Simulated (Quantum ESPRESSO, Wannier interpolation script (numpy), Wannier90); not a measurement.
# 2H MnSe2 monolayer: anomalous Hall and Nernst conductivities from Wannier functions, part 2 of 3

Aim: the intrinsic anomalous Hall and Nernst conductivities of 2H MnSe2 monolayer, and how far they are converged.

Quantum ESPRESSO and Wannier90; PBE, plane waves, spinors with spin–orbit coupling; Wannier interpolation.

So far. Step 3 (Relaxation): Over 10 geometries the lattice constant goes from 3.388 to 3.354 Å and the thickness between the outer atoms from 3.04 to 3.04 Å; the total force ends at 7.0e-4 eV/Å. Step 4 (Self-consistent run): The run ends ferromagnetic, in the typed pattern.

### Step 8. Wannier90

Level of this step: PBE plane-wave DFT on spinors with spin-orbit coupling, PseudoDojo norm-conserving fully relativistic potentials; Wannier functions (Wannier90).

The subspace is chosen for smoothness across the zone with the frozen states kept; with no localisation steps the functions are the projections of the trial orbitals on that subspace.

Input file w.win:

```
num_wann = 28
num_bands = 94
exclude_bands = 1-28
dis_win_max = 21.81
dis_froz_max = 4.15
dis_num_iter = 100
dis_conv_tol = 1e-7
dis_mix_ratio = 0.8
num_iter = 0
conv_tol = 1e-6
conv_window = 4
num_print_cycles = 50
guiding_centres = true
spinors = true
spn_formatted = true
write_u_matrices = true
begin projections
f=-0.000000,-0.000000,0.500000:s;d
f=0.333333,0.666667,0.592978:s;p
f=0.333333,0.666667,0.407022:s;p
end projections
begin unit_cell_cart
ang
 3.35414873 0.00000000 0.00000000
 -1.67707437 2.90477801 0.00000000
 0.00000000 0.00000000 16.35000000
end unit_cell_cart
begin atoms_frac
Mn -0.00000000 -0.00000000 0.50000000
Se 0.33333333 0.66666667 0.59297782
Se 0.33333333 0.66666667 0.40702218
end atoms_frac
mp_grid = 5 5 1
begin kpoints
 0.0000000000 0.0000000000 0.0000000000
 0.0000000000 0.2000000000 0.0000000000
 0.0000000000 0.4000000000 0.0000000000
 ... (the rest of the uniform mesh)
end kpoints
```

Started as:

```bash
OMP_NUM_THREADS=1 mpirun -n 4 wannier90.x w > wannier90.out
```

Log:

```text
[excerpt: banners, tables of k-points and intermediate centres left out]
                                    SYSTEM
                                    ------
                              Lattice Vectors (Ang)
                    a_1     3.354149   0.000000   0.000000
                    a_2    -1.677074   2.904778   0.000000
                    a_3     0.000000   0.000000  16.350000
                   Unit Cell Volume:     159.29899  (Ang^3)
                        Reciprocal-Space Vectors (Ang^-1)
                    b_1     1.873258   1.081526  -0.000000
                    b_2     0.000000   2.163052   0.000000
                    b_3     0.000000  -0.000000   0.384293
 *----------------------------------------------------------------------------*
 |   Site       Fractional Coordinate          Cartesian Coordinate (Ang)     |
 +----------------------------------------------------------------------------+
 | mn   1   0.00000   0.00000   0.50000   |    0.00000   0.00000   8.17500    |
 | se   1   0.33333   0.66667   0.59298   |   -0.00000   1.93652   9.69519    |
 | se   2   0.33333   0.66667   0.40702   |   -0.00000   1.93652   6.65481    |
 *----------------------------------------------------------------------------*
                                ------------
                                K-POINT GRID
                                ------------
             Grid size =  5 x  5 x  1      Total points =   25
 *---------------------------------- MAIN ------------------------------------*
 |  Number of Wannier Functions               :                28             |
 |  Number of Objective Wannier Functions     :                28             |
[... cut ...]
 | Iter  Delta Spread     RMS Gradient      Spread (Ang^2)      |<-- CONV
 +--------------------------------------------------------------------+<-- CONV
 Initial State
      0     0.390E+02     0.0000000000       39.0384816026  <-- CONV
 Final State
  WF centre and spread    1  ( -0.000196,  0.000113,  8.175000 )     2.13316558
  WF centre and spread    2  ( -0.000229,  0.000132,  8.175000 )     2.27183263
  WF centre and spread    3  (  0.000001, -0.000001,  8.175000 )     0.66265352
  WF centre and spread    4  (  0.000003, -0.000002,  8.175000 )     0.93705986
  WF centre and spread    5  ( -0.000000, -0.004516,  8.175000 )     0.63889228
  WF centre and spread    6  ( -0.000000, -0.007923,  8.175000 )     0.77182359
  WF centre and spread    7  ( -0.000000,  0.004554,  8.175000 )     0.63889244
  WF centre and spread    8  ( -0.000000,  0.008007,  8.175000 )     0.77182366
  WF centre and spread    9  (  0.000000, -0.027903,  8.175000 )     0.67715645
  WF centre and spread   10  ( -0.000000, -0.051084,  8.175000 )     0.92670699
  WF centre and spread   11  ( -0.000001,  0.027926,  8.175000 )     0.67715670
  WF centre and spread   12  ( -0.000002,  0.051156,  8.175000 )     0.92671653
  WF centre and spread   13  ( -0.000017,  1.936529,  9.674069 )     1.14439025
  WF centre and spread   14  ( -0.000017,  1.936529,  9.673995 )     1.14766938
  WF centre and spread   15  ( -0.000012,  1.936526,  9.710089 )     1.93673106
  WF centre and spread   16  ( -0.000013,  1.936526,  9.728178 )     1.92969921
  WF centre and spread   17  (  0.000005,  1.944817,  9.639492 )     1.85360428
  WF centre and spread   18  (  0.000005,  1.941221,  9.662695 )     1.81833503
  WF centre and spread   19  ( -0.000004,  1.927963,  9.639511 )     1.85357123
  WF centre and spread   20  ( -0.000004,  1.931658,  9.662713 )     1.81830039
  WF centre and spread   21  ( -0.000017,  1.936529,  6.675931 )     1.14439026
  WF centre and spread   22  ( -0.000017,  1.936529,  6.676005 )     1.14766935
  WF centre and spread   23  ( -0.000012,  1.936526,  6.639911 )     1.93673106
  WF centre and spread   24  ( -0.000013,  1.936526,  6.621822 )     1.92969914
  WF centre and spread   25  (  0.000005,  1.944817,  6.710508 )     1.85360430
  WF centre and spread   26  (  0.000005,  1.941221,  6.687305 )     1.81833493
  WF centre and spread   27  ( -0.000004,  1.927963,  6.710489 )     1.85357124
  WF centre and spread   28  ( -0.000004,  1.931658,  6.687287 )     1.81830029
  Sum of centres and spreads ( -0.000541, 30.983997,228.900000 )    39.03848164
         Spreads (Ang^2)       Omega I      =    28.658416767
        ================       Omega D      =     0.036857590
                               Omega OD     =    10.343207245
    Final Spread (Ang^2)       Omega Total  =    39.038481603
 Writing checkpoint file w.chk... done
 *---------------------------------------------------------------------------*
 |                               PLOTTING                                    |
 *---------------------------------------------------------------------------*
 All done: wannier90 exiting
```

Numbers from this step:

- gauge-invariant spread: 28.66 Å²
- diagonal spread: 0.03686 Å²
- off-diagonal spread: 10.34 Å²
- total spread: 39.04 Å²

### Step 9. Check of the interpolation

Before any sum the model is held against the path.

Input file w.win:

```
(the same file with)
geninterp = true
```

Started as:

```bash
OMP_NUM_THREADS=1 postw90.x w > geninterp.out
```

Log:

```text
[excerpt: banners, tables of k-points and intermediate centres left out]
                                    SYSTEM
                                    ------
                              Lattice Vectors (Ang)
                    a_1     3.354149   0.000000   0.000000
                    a_2    -1.677074   2.904778   0.000000
                    a_3     0.000000   0.000000  16.350000
                   Unit Cell Volume:     159.29899  (Ang^3)
                        Reciprocal-Space Vectors (Ang^-1)
                    b_1     1.873258   1.081526  -0.000000
                    b_2     0.000000   2.163052   0.000000
                    b_3     0.000000  -0.000000   0.384293
 *----------------------------------------------------------------------------*
 |   Site       Fractional Coordinate          Cartesian Coordinate (Ang)     |
 +----------------------------------------------------------------------------+
 | mn   1   0.00000   0.00000   0.50000   |    0.00000   0.00000   8.17500    |
 | se   1   0.33333   0.66667   0.59298   |   -0.00000   1.93652   9.69519    |
 | se   2   0.33333   0.66667   0.40702   |   -0.00000   1.93652   6.65481    |
 *----------------------------------------------------------------------------*
 *-------------------------------- POSTW90 -----------------------------------*
 |  Number of Wannier Functions               :                28             |
 |  Number of electrons per state             :                 1             |
 |  Scissor shift applied to conduction bands :             0.000             |
 |  Number of valence bands                   :       not defined             |
 |  Fermi energy (eV)                         :             0.000             |
 |  Output verbosity (1=low, 5=high)          :                 1             |
[... cut ...]
 *----------------------------------------------------------------------------*
 *----------------------------------------------------------------------------*
 *------------------------Generic Band Interpolation--------------------------*
 |  Compute Properties at given k-points      :                 T             |
 |  Calculate band gradients                  :                 F             |
 |  Write data into a single file             :                 T             |
 *----------------------------------------------------------------------------*
 *---------------------------------- K-MESH ----------------------------------*
 +----------------------------------------------------------------------------+
 |                    Distance to Nearest-Neighbour Shells                    |
 |                    ------------------------------------                    |
 |          Shell             Distance (Ang^-1)          Multiplicity         |
 |          -----             -----------------          ------------         |
 +----------------------------------------------------------------------------+
 | The b-vectors are chosen automatically                                     |
 | The following shells are used:                       1,  2                 |
 +----------------------------------------------------------------------------+
 |                        Shell   # Nearest-Neighbours                        |
 |                        -----   --------------------                        |
 |                          1               2                                 |
 |                          2               6                                 |
 +----------------------------------------------------------------------------+
 | Completeness relation is fully satisfied [Eq. (B1), PRB 56, 12847 (1997)]  |
 +----------------------------------------------------------------------------+
 |                  b_k Vectors (Ang^-1) and Weights (Ang^2)                  |
 |                  ----------------------------------------                  |
 |            No.         b_k(x)      b_k(y)      b_k(z)        w_b           |
 |            ---        --------------------------------     --------        |
 +----------------------------------------------------------------------------+
 |                           b_k Directions (Ang^-1)                          |
 |                           -----------------------                          |
 |            No.           x           y           z                         |
 |            ---        --------------------------------                     |
 +----------------------------------------------------------------------------+
 Reading restart information from file w.chk :
 written on   at 02:52:29 ... done
 *---------------------------------------------------------------------------*
 |                      Generic Band Interpolation routines                  |
 *---------------------------------------------------------------------------*
 |                                All done.                                  |
 *---------------------------------------------------------------------------*
 *===========================================================================*
 *===========================================================================*
 All done: postw90 exiting
```

Wannier model against the run's bands. The electronic bands at the labelled points (eV, zero at the Fermi level; # counts the bands kept):

```tsv
point	#12	#13	#14	#15	#16	#17	#18	#19
Γ	-1.28	-1.14	0.49	1.32	1.45	1.58	1.77	1.85
M	-1.58	-1.57	-1.31	-0.92	-0.23	1.26	1.36	1.48
K	-2.05	-1.94	-1.62	-0.62	0.18	0.38	1.01	1.52
Γ	-1.28	-1.14	0.49	1.32	1.45	1.58	1.77	1.85
```

The same for DFT:

```tsv
point	#12	#13	#14	#15	#16	#17	#18	#19
Γ	-1.28	-1.14	0.49	1.32	1.45	1.58	1.77	1.85
M	-1.59	-1.58	-1.32	-0.95	-0.26	1.25	1.37	1.48
K	-2.04	-1.94	-1.62	-0.58	0.24	0.38	1.02	1.57
Γ	-1.28	-1.14	0.49	1.32	1.45	1.58	1.77	1.85
```

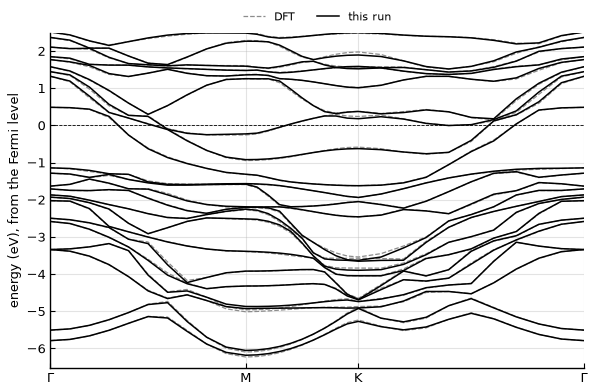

Electronic bands along the path; dashed: DFT.

Read from the output:

| Property | Result |
| --- | --- |
| miss along the path near the Fermi energy, r.m.s. | 0.0178 eV |
| miss along the path near the Fermi energy, largest | 0.0615 eV |

[end of part 2 of 3]

[Logs and program files are shortened in this print: banners, set-up blocks, solver, clock and traceback lines can be left out without a mark of their own.]

[Logs are printed without paths, hosts, clocks, repeated set-up lines and the standing remarks that a program may print on its own settings, such as how far it seeks lower states.]

[Hosts, paths, dates, database ids (printed as entryN), source tags and the programs' standing remarks are cut or masked in the printed files.]

[Where a cell is said to come from a database of computed structures, the database is the Materials Project.]

[Lattice constants of own cells that a recipe calls measured were typed without a cited source.]

[This study's Quantum ESPRESSO runs used version 7.5.]
